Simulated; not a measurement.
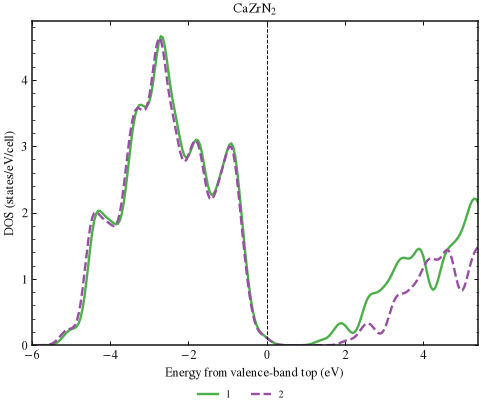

Total densities of states of CaZrN$_{2}$, space group R-3m (No. 166), 4 atoms in the cell, by two methods on the same cell. The curves are built from the levels of the k mesh with Gaussians 0.4 eV wide, which also blur the band edges. Each is counted from its own valence-band top.

> Which curve is which? The methods: HSE06, PBE0.

1 is HSE06; 2 is PBE0. HSE06 gives a gap of 1.40 eV and PBE0 gives a gap of 2.07 eV.

Settings. HSE06: DFT, HSE06, plane waves, PAW, no spin polarisation, 6×6×6 k mesh, 420 eV cutoff. PBE0: DFT, PBE0, plane waves, PAW, no spin polarisation, 6×6×6 k mesh, 420 eV cutoff.

Timing: two timed runs behind this (inputs of 4 atoms) needed 2.5 min of wall time each, on 2 threads of Arm Neoverse V1. The hosts were shared, so the times are rough. The program was a development build.
